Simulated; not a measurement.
## Geometry relaxation of NiO₂ (part 1 of 3)

The run: geometry relaxation of NiO₂ (slab, 6 atoms in the cell). Method and program: DFT PBE+D3(BJ), scalar-relativistic, plane waves, PAW, spin-polarised.

The input holds or restrains some coordinates. Forces given for the steps count only the free coordinates. It belongs to a series of runs on one base structure; here: bilayer, upper layer turned by 180 degrees and shifted by (0.667, 0.333). Figures and captions count atoms from 1; the log counts them from 0 in places.

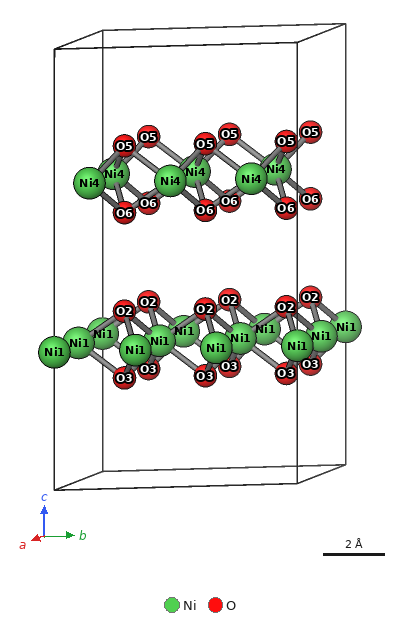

Fig. 1: The starting structure (ball-and-stick view of the 2 × 3 repeat of the cell, with the vacuum cut short, seen slightly off an axis; atoms are numbered from 1 in the order of the input). An atom can appear more than once, as a periodic image.

**Input file**
```yaml
crystal:
  lattice:
    - [2.7639532089, 0.0, 0.0]
    - [-1.3819766045, 2.3936536938, 0.0]
    - [0.0, 0.0, 41.5337335135]
  atoms:
    - { symbol: Ni, position: [0.0, 0.0, 0.4333862753], spin: 1.01 }
    - { symbol: O, position: [0.3333333333, 0.6666666667, 0.460273256], spin: 0.39 }
    - { symbol: O, position: [0.3333333333, 0.6666666667, 0.4064992947], spin: 0.39 }
    - { symbol: Ni, position: [0.6666666667, 0.3333333333, 0.5666137247], spin: 1.01 }
    - { symbol: O, position: [0.3333333333, 0.6666666667, 0.5935007053], spin: 0.39 }
    - { symbol: O, position: [0.3333333333, 0.6666666667, 0.539726744], spin: 0.39 }
  periodic: [true, true, false]
basis:
  ecutwfc: 420
kpoints:
  mp_grid: { grid: [18, 18, 1] }
  band_path:
    path:
      - [0, 0, 0]
      - [0.5, 0, 0]
      - [0.3333333333333, 0.3333333333333, 0]
      - [0, 0, 0]
    npoints: 8
hamiltonian:
  xc: pbe
  dispersion: d3bj
scf:
  occupations: { method: gaussian, width: 0.1 }
output:
  forces: true
  stress: true
  eigenvalues: true
  populations: true
  write_density: true
  write_potential: true
  elf: true
  volumetric_format: npy
magnetization:
  spin_polarized: true
relax:
  adjacent_minimum: "off"
  f_tol: 0.01
  max_steps: 50
  constraints: [{ sites: [0, 3], fix: xy }]
```

Hardware: 2 threads of Intel Xeon (Granite Rapids), 64 GiB of memory available, shared host.

Command:
```bash
dft run input.yaml --threads 2 --pin off --max-ram 5120MiB --backend cpu --events-out ev --progress --plain --runs-dir out
```

**The program's output**
```
Warning: output.stress: scf.convergence.dr2_threshold = 1e-7 eV (the SCF's general default) is looser than the 6e-10 eV advised for a printed stress (1e-10 eV for each atom of the cell: 6). What an SCF threshold leaves in a stress goes as its square root, and in the free energy as the threshold itself, and one threshold admits the most on a small cell: of the crystals measured, under no hybrid functional and no lock of the moments, on runs that ended without the residual-converged pass, on stresses that held no estimate of that error, the worst erred by over 100 MPa in a component at 1e-7 eV an atom and by under 5 at 1e-10. Every solve of this run answers to scf.convergence.dr2_threshold, and the tensor of one is reported: a single SCF on the reported geometry and on this run's grids (its basis.xc_grid and basis.ecutrho_ratio typed), with scf.convergence.dr2_threshold at 6e-10 eV or tighter, prints it and tightens no other solve. Else set scf.convergence.dr2_threshold to 6e-10 eV or tighter. The threshold is an SCF's pass mark: one that does not reach it within its budget of iterations ends unconverged, or closes short of it on a stop that the run arms, and scf.convergence.dr2_threshold's page says what that costs each kind of run
Engine: dft, x86_64-unknown-linux-gnu
Pseudopotentials: kind: paw
Pseudopotential: Ni, paw, valence charge 18, recommended cutoff 420 eV (normal), Ni.paw
Pseudopotential: O, paw, valence charge 6, recommended cutoff 420 eV (normal), O.paw
Functional definition: PBE
  parameter kappa = 0.804
  parameter beta = 0.06672455060314922
  exchange = pbe_x(kappa = kappa, mu = beta*pi^2/3)
  correlation = pbe_c(beta = beta)
Crystal: 6 atoms, lattice volume = 274.785 Å³
Basis set: ecut = 420 eV, 5377 PW (Γ), exchange–correlation on 40×40×576 points (8 copies of the dense FFT grid, shifted against one another)
Bands: 39, of which v1, the nominal top of the filled ones, is band 30 counted from 1 (29 counted from 0)
Symmetry: 12 space group operations
Space group: P-3m1 (ITA 164), of the structure as read, at distance tolerance 6.5e-5 Å
Magnetic group: BNS 164.85 (UNI 1315), of the structure as read, at distance tolerance 6.5e-5 Å
k-points: 37 of 324
Non-local potential: Ni, projectors of the file, l = 0: 3, l = 1: 2, l = 2: 3, l = 3: 1
Non-local potential: O, projectors of the file, l = 0: 2, l = 1: 2, l = 2: 1
PAW form: soft (Blöchl's): semilocal exchange-correlation on the pseudo side does not see the compensation charge
PAW one-centre angular grid: Ni, 590 points (default); XC on 64 Gauss nodes
PAW one-centre angular grid: O, 110 points (default); XC on 64 Gauss nodes
Initial density: superposition of atomic densities (neutral atoms: chi_scale 0, normalization atom)
Starting moments: Σ|m| = 3.58 μB on 6 of 6 sites
Initial wavefunctions: pseudopotential atomic-orbital guess
Functional: x = pbe(κ = 0.804, μ = 0.2195149727645171), c = pbe(β = 0.06672455060314922)
SCF iter   1: F=—  HF=-13934.308367 eV  |F-HF|=—  |Δ(HF+E_count)|=         —  Δρ=3.38e-2 (↑2.27e-2 ↓3.38e-2)  dr2=5.51e0  dr2_m=4.59e-1  M=3.670 μB ∫|m|=3.683 μB  β_m=0.30  ethr=3.10e-3  ⟨swp⟩=11.5  Hψ=17627  notcnv=0  defer=32
Mixer restart at iter 1: flushing history
preconditioner: auto → LDOS  [metal: Δε(μ)=0.003 eV  Ē_g=11.580 eV  σ=0.100 eV  W_gap=0.02  n_scr=26 (ndim 8)  ℏωp=14.9 eV  f_vac=0.749  D(μ)=8.60/eV (n_scr^D=30)]
spin=Collinear: LDOS preconditioning applied to the charge; magnetization (m = ρ↑ − ρ↓) channel mixes plain (no charge-response kernel on spin).
SCF iter   2: F=—  HF=-13937.447797 eV  |F-HF|=—  |Δ(HF+E_count)|=    3.14e0  Δρ=2.34e-2 (↑1.42e-2 ↓2.34e-2)  dr2=2.56e0  dr2_m=2.19e-1  M=3.679 μB ∫|m|=3.697 μB  β_m=0.54  ethr=3.10e-3  ⟨swp⟩=2.9  Hψ=5418  notcnv=0  defer=216
SCF iter   3: F=—  HF=-13940.192186 eV  |F-HF|=—  |Δ(HF+E_count)|=    2.74e0  Δρ=4.87e-3 (↑3.74e-3 ↓4.87e-3)  dr2=2.44e-1  dr2_m=7.98e-3  M=3.655 μB ∫|m|=3.695 μB  β_m=0.72  ethr=3.10e-3  ⟨swp⟩=3.5  Hψ=6073  notcnv=0  defer=216
SCF iter   4: F=—  HF=-13940.169458 eV  |F-HF|=—  |Δ(HF+E_count)|=         —  Δρ=4.61e-3 (↑4.61e-3 ↓2.07e-3)  dr2=6.78e-2  dr2_m=8.72e-3  M=3.614 μB ∫|m|=3.665 μB  β_m=0.72  ethr=4.07e-4  ⟨swp⟩=3.4  Hψ=6522  notcnv=0  defer=206
SCF iter   5: F=—  HF=-13940.158584 eV  |F-HF|=—  |Δ(HF+E_count)|=   1.09e-2  Δρ=3.41e-3 (↑2.38e-3 ↓3.41e-3)  dr2=3.27e-3  dr2_m=2.02e-2  M=3.480 μB ∫|m|=3.538 μB  β_m=0.78  ethr=1.13e-4  ⟨swp⟩=3.2  Hψ=6091  notcnv=0  defer=206
SCF iter   6: F=—  HF=-13940.156958 eV  |F-HF|=—  |Δ(HF+E_count)|=   1.63e-3  Δρ=8.02e-4 (↑6.35e-4 ↓8.02e-4)  dr2=3.21e-3  dr2_m=7.36e-4  M=3.459 μB ∫|m|=3.515 μB  β_m=0.82  ethr=5.44e-6  ⟨swp⟩=3.4  Hψ=7005  notcnv=0  defer=206
SCF iter   7: F=—  HF=-13940.158795 eV  |F-HF|=—  |Δ(HF+E_count)|=   1.84e-3  Δρ=7.30e-4 (↑3.34e-4 ↓7.30e-4)  dr2=2.21e-3  dr2_m=1.18e-4  M=3.451 μB ∫|m|=3.506 μB  β_m=0.66  ethr=5.35e-6  ⟨swp⟩=2.4  Hψ=5090  notcnv=0  defer=206
SCF iter   8: F=—  HF=-13940.158430 eV  |F-HF|=—  |Δ(HF+E_count)|=   3.65e-4  Δρ=1.24e-4 (↑1.24e-4 ↓8.27e-5)  dr2=1.49e-5  dr2_m=2.34e-5  M=3.424 μB ∫|m|=3.480 μB  β_m=0.83  ethr=3.69e-6  ⟨swp⟩=3.0  Hψ=5494  notcnv=0  defer=206
SCF iter   9: F=—  HF=-13940.158437 eV  |F-HF|=—  |Δ(HF+E_count)|=   7.19e-6  Δρ=7.10e-5 (↑3.96e-5 ↓7.10e-5)  dr2=1.25e-5  dr2_m=5.36e-6  M=3.419 μB ∫|m|=3.475 μB  β_m=0.75  ethr=2.49e-8  ⟨swp⟩=3.6  Hψ=7204  notcnv=0  defer=206
SCF iter  10: F=—  HF=-13940.158437 eV  |F-HF|=—  |Δ(HF+E_count)|=   6.43e-7  Δρ=2.24e-5 (↑5.75e-6 ↓2.24e-5)  dr2=2.02e-6  dr2_m=1.99e-7  M=3.418 μB ∫|m|=3.474 μB  β_m=0.87  ethr=2.08e-8  ⟨swp⟩=2.2  Hψ=4218  notcnv=0  defer=206
iter 11 did not close the SCF: its close was put off until two iterations running show no level that it waits for move by more than its bar (scf_convergence_deferred on its scf_iter line)
SCF iter  11: F=-13940.158437 eV  HF=-13940.158438 eV  |F-HF|=4.88e-7  |Δ(HF+E_count)|=   3.02e-7  Δρ=1.47e-5 (↑3.70e-6 ↓1.47e-5)  dr2=6.21e-7  dr2_m=1.08e-7  M=3.417 μB ∫|m|=3.472 μB  β_m=0.91  ethr=3.36e-9  ⟨swp⟩=27.4  Hψ=34787  notcnv=0
iter 12 did not close the SCF: its close was put off until two iterations running show no level that it waits for move by more than its bar (scf_convergence_deferred on its scf_iter line)
SCF iter  12: F=-13940.158438 eV  HF=-13940.158438 eV  |F-HF|=1.35e-8  |Δ(HF+E_count)|=   2.41e-8  Δρ=8.68e-7 (↑8.68e-7 ↓7.62e-7)  dr2=1.39e-8  dr2_m=3.90e-10  M=3.416 μB ∫|m|=3.471 μB  β_m=0.86  ethr=1.03e-9  ⟨swp⟩=15.2  Hψ=26345  notcnv=0
SCF iter  13: F=-13940.158438 eV  HF=-13940.158438 eV  |F-HF|=1.55e-10  |Δ(HF+E_count)|=   2.29e-8  Δρ=3.31e-7 (↑2.23e-7 ↓3.31e-7)  dr2=1.37e-9  dr2_m=4.49e-11  M=3.416 μB ∫|m|=3.472 μB  ethr=2.32e-11  ⟨swp⟩=11.7  Hψ=22887  notcnv=0
SCF 1 converged in 13 iterations: F = -13940.158438 eV  dr2 = 1.37e-9
  greatest PAW one-centre occupation: 1.001 electrons in one spin orbital (limit 2), on the Ni atom at site 3 (counted from 0), in its partial waves of l = 1
relax step   1: F+E_penalty+E_count = -13940.15843778 eV  Δ(F+E_penalty+E_count) = +0.000e0 eV  max|allowed force component| = 3.275e-2 eV/Å  Δτ_max = 0.0000 Å  (13 SCF iters, dr2 threshold 2.50e-6 eV, accepted)
Initial density: handed on by an earlier stage of this run
Starting moments: Σ|m| = 3.58 μB on 6 of 6 sites; this step starts from the density that it was given
Initial wavefunctions: those handed on with the density
iter 1 solved again at ethr=9.07e-4 eV; its pass at ethr=3.10e-3 eV (dr2=5.44e-1 eV) is discarded
SCF iter   1: F=—  HF=-13939.779311 eV  |F-HF|=—  |Δ(HF+E_count)|=         —  Δρ=2.46e-2 (↑2.28e-2 ↓2.46e-2)  dr2=5.43e-1  dr2_m=4.60e-1  M=2.379 μB ∫|m|=2.452 μB  β_m=0.30  ethr=9.07e-4  ⟨swp⟩=1.3  Hψ=15267  notcnv=0  defer=187
preconditioner: auto → LDOS  [metal: Δε(μ)=0.003 eV  Ē_g=11.730 eV  σ=0.100 eV  W_gap=0.02  n_scr=26 (ndim 8)  ℏωp=14.9 eV  f_vac=0.762  D(μ)=8.66/eV (n_scr^D=30)]
spin=Collinear: LDOS preconditioning applied to the charge; magnetization (m = ρ↑ − ρ↓) channel mixes plain (no charge-response kernel on spin).
SCF iter   2: F=—  HF=-13939.966944 eV  |F-HF|=—  |Δ(HF+E_count)|=   1.88e-1  Δρ=1.56e-2 (↑1.48e-2 ↓1.56e-2)  dr2=2.33e-1  dr2_m=1.59e-1  M=2.538 μB ∫|m|=2.603 μB  β_m=0.53  ethr=9.05e-4  ⟨swp⟩=2.2  Hψ=3472  notcnv=0  defer=230
SCF iter   3: F=—  HF=-13940.178285 eV  |F-HF|=—  |Δ(HF+E_count)|=   2.11e-1  Δρ=3.97e-3 (↑3.27e-3 ↓3.97e-3)  dr2=9.44e-3  dr2_m=2.40e-2  M=2.919 μB ∫|m|=2.964 μB  β_m=0.76  ethr=3.88e-4  ⟨swp⟩=2.8  Hψ=6198  notcnv=0  defer=230
SCF iter   4: F=—  HF=-13940.194318 eV  |F-HF|=—  |Δ(HF+E_count)|=   1.60e-2  Δρ=2.15e-3 (↑1.52e-3 ↓2.15e-3)  dr2=1.35e-2  dr2_m=2.09e-3  M=2.952 μB ∫|m|=3.000 μB  β_m=0.64  ethr=1.57e-5  ⟨swp⟩=3.3  Hψ=7672  notcnv=0  defer=220
SCF iter   5: F=—  HF=-13940.191142 eV  |F-HF|=—  |Δ(HF+E_count)|=   3.18e-3  Δρ=8.26e-4 (↑8.26e-4 ↓6.19e-4)  dr2=1.64e-3  dr2_m=5.44e-4  M=3.039 μB ∫|m|=3.086 μB  β_m=0.82  ethr=1.57e-5  ⟨swp⟩=2.7  Hψ=5471  notcnv=0  defer=214
SCF iter   6: F=—  HF=-13940.190719 eV  |F-HF|=—  |Δ(HF+E_count)|=         —  Δρ=8.25e-4 (↑8.25e-4 ↓8.02e-4)  dr2=1.48e-4  dr2_m=1.58e-3  M=3.117 μB ∫|m|=3.165 μB  β_m=0.82  ethr=2.74e-6  ⟨swp⟩=3.1  Hψ=5889  notcnv=0  defer=214
Mixer restart at iter 6: flushing history
SCF iter   7: F=—  HF=-13940.190952 eV  |F-HF|=—  |Δ(HF+E_count)|=   2.33e-4  Δρ=8.73e-4 (↑6.65e-4 ↓8.73e-4)  dr2=1.90e-4  dr2_m=1.43e-3  M=3.159 μB ∫|m|=3.209 μB  β_m=0.91  ethr=2.47e-7  ⟨swp⟩=3.0  Hψ=6441  notcnv=0  defer=214
SCF iter   8: F=—  HF=-13940.190885 eV  |F-HF|=—  |Δ(HF+E_count)|=   6.72e-5  Δρ=4.51e-4 (↑4.51e-4 ↓4.41e-4)  dr2=3.60e-5  dr2_m=4.74e-4  M=3.183 μB ∫|m|=3.233 μB  β_m=0.31  ethr=2.47e-7  ⟨swp⟩=2.7  Hψ=5625  notcnv=0  defer=214
SCF iter   9: F=—  HF=-13940.190896 eV  |F-HF|=—  |Δ(HF+E_count)|=   1.06e-5  Δρ=2.83e-4 (↑2.83e-4 ↓2.37e-4)  dr2=2.66e-5  dr2_m=1.50e-4  M=3.200 μB ∫|m|=3.252 μB  β_m=0.82  ethr=6.00e-8  ⟨swp⟩=2.9  Hψ=5998  notcnv=0  defer=214
SCF iter  10: F=—  HF=-13940.190983 eV  |F-HF|=—  |Δ(HF+E_count)|=   8.75e-5  Δρ=3.41e-5 (↑2.23e-5 ↓3.41e-5)  dr2=1.42e-6  dr2_m=1.83e-6  M=3.242 μB ∫|m|=3.295 μB  β_m=0.91  ethr=4.43e-8  ⟨swp⟩=3.3  Hψ=6891  notcnv=0  defer=214
SCF iter  11: F=—  HF=-13940.189743 eV  |F-HF|=—  |Δ(HF+E_count)|=   1.24e-3  Δρ=1.73e-5 (↑1.68e-5 ↓1.73e-5)  dr2=3.94e-7  dr2_m=6.13e-7  M=3.240 μB ∫|m|=3.292 μB  β_m=0.93  ethr=2.36e-9  ⟨swp⟩=4.1  Hψ=8132  notcnv=0  defer=214
iter 12 did not close the SCF: its close was put off until two iterations running show no level that it waits for move by more than its bar (scf_convergence_deferred on its scf_iter line)
SCF iter  12: F=-13940.189744 eV  HF=-13940.189743 eV  |F-HF|=2.74e-7  |Δ(HF+E_count)|=   2.85e-7  Δρ=3.40e-6 (↑2.62e-6 ↓3.40e-6)  dr2=4.16e-8  dr2_m=7.91e-9  M=3.241 μB ∫|m|=3.293 μB  β_m=0.96  ethr=1.67e-10  ⟨swp⟩=25.5  Hψ=35068  notcnv=0
iter 13 did not close the SCF: its close was put off until two iterations running show no level that it waits for move by more than its bar (scf_convergence_deferred on its scf_iter line)
SCF iter  13: F=-13940.189744 eV  HF=-13940.189744 eV  |F-HF|=4.16e-8  |Δ(HF+E_count)|=   2.70e-7  Δρ=8.10e-7 (↑8.10e-7 ↓5.58e-7)  dr2=2.30e-9  dr2_m=4.45e-10  M=3.241 μB ∫|m|=3.294 μB  β_m=0.98  ethr=6.93e-11  ⟨swp⟩=15.9  Hψ=26336  notcnv=0
SCF iter  14: F=-13940.189744 eV  HF=-13940.189744 eV  |F-HF|=2.10e-9  |Δ(HF+E_count)|=   3.99e-8  Δρ=6.68e-7 (↑3.30e-7 ↓6.68e-7)  dr2=1.99e-9  dr2_m=1.59e-10  M=3.241 μB ∫|m|=3.294 μB  ethr=3.83e-12  ⟨swp⟩=12.6  Hψ=22874  notcnv=0
SCF 2 converged in 14 iterations: F = -13940.189744 eV  dr2 = 1.99e-9
relax step   2: F+E_penalty+E_count = -13940.18974371 eV  Δ(F+E_penalty+E_count) = -3.131e-2 eV  max|allowed force component| = 7.023e-2 eV/Å  Δτ_max = 0.1950 Å  (14 SCF iters, accepted)
[... from here on the SCF iterations and repeated set-up lines of each step are left out, up to the last step ...]
SCF 3 converged in 16 iterations: F = -13940.268682 eV  dr2 = 6.53e-8
relax step   3: F+E_penalty+E_count = -13940.26868228 eV  Δ(F+E_penalty+E_count) = -7.894e-2 eV  max|allowed force component| = 1.799e-1 eV/Å  Δτ_max = 0.1950 Å  (16 SCF iters, dr2 threshold 3.08e-7 eV, accepted)
SCF 4 converged in 8 iterations: F = -13940.293427 eV  dr2 = 5.39e-7
relax step   4: F+E_penalty+E_count = -13940.29342725 eV  Δ(F+E_penalty+E_count) = -2.474e-2 eV  max|allowed force component| = 1.763e-1 eV/Å  Δτ_max = 0.0693 Å  (8 SCF iters, dr2 threshold 3.24e-5 eV, accepted)
SCF 5 converged in 8 iterations: F = -13940.330322 eV  dr2 = 1.51e-6
relax step   5: F+E_penalty+E_count = -13940.33032178 eV  Δ(F+E_penalty+E_count) = -3.689e-2 eV  max|allowed force component| = 3.782e-1 eV/Å  Δτ_max = 0.0786 Å  (8 SCF iters, dr2 threshold 2.99e-5 eV, accepted)
SCF 6 converged in 6 iterations: F = -13940.352722 eV  dr2 = 1.59e-6
relax step   6: F+E_penalty+E_count = -13940.35272186 eV  Δ(F+E_penalty+E_count) = -2.240e-2 eV  max|allowed force component| = 4.595e-1 eV/Å  Δτ_max = 0.0413 Å  (6 SCF iters, dr2 threshold 1.00e-4 eV, accepted)
SCF 7 converged in 5 iterations: F = -13940.371494 eV  dr2 = 5.07e-6
relax step   7: F+E_penalty+E_count = -13940.37149350 eV  Δ(F+E_penalty+E_count) = -1.877e-2 eV  max|allowed force component| = 5.022e-1 eV/Å  Δτ_max = 0.0292 Å  (5 SCF iters, dr2 threshold 1.00e-4 eV, accepted)
SCF 8 converged in 5 iterations: F = -13940.389706 eV  dr2 = 1.48e-6
relax step   8: F+E_penalty+E_count = -13940.38970619 eV  Δ(F+E_penalty+E_count) = -1.821e-2 eV  max|allowed force component| = 5.443e-1 eV/Å  Δτ_max = 0.0238 Å  (5 SCF iters, dr2 threshold 1.00e-4 eV, accepted)
SCF 9 converged in 5 iterations: F = -13940.409167 eV  dr2 = 1.15e-6
relax step   9: F+E_penalty+E_count = -13940.40916699 eV  Δ(F+E_penalty+E_count) = -1.946e-2 eV  max|allowed force component| = 5.981e-1 eV/Å  Δτ_max = 0.0215 Å  (5 SCF iters, dr2 threshold 1.00e-4 eV, accepted)
SCF 10 converged in 7 iterations: F = -13940.727589 eV  dr2 = 2.73e-5
```

Time and hardware: the PBE+D3(BJ) relaxation behind this (6 atoms in its input) needed 5.3 min on 2 threads of Intel Xeon 6975P-C (Granite Rapids). The machine was shared, and the program was a development build.
